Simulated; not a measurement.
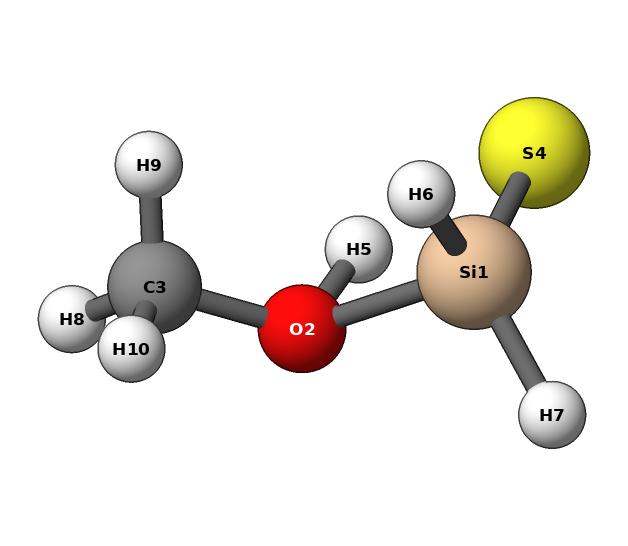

The questions are on Mulliken charges. The computed structure is the end point of a PBE0-D4/def2-TZVP saddle-point search. Properties computed with RKS PBE0-D4/def2-TZVP.

Q: Which atom carries the highest charge (most positive or least negative)?

A: Si1, H5 (0.30 e).

Q: And the lowest?

A: S4 (−0.50 e).

Give the Mulliken charges atom by atom.

| atom | value (e) |
| --- | --- |
| Si1 | 0.30 |
| O2 | −0.26 |
| C3 | −0.24 |
| S4 | −0.50 |
| H5 | 0.30 |
| H6 | −0.03 |
| H7 | −0.02 |
| H8 | 0.15 |
| H9 | 0.15 |
| H10 | 0.15 |

Mulliken values depend strongly on the basis set and can even reverse the polarity of a bond.

Timing: the PBE0-D4/def2-TZVP vibrational analysis behind this (10 atoms in its input) needed 1.9 min of wall time on 4 threads (processor not recorded). The program was a development build.
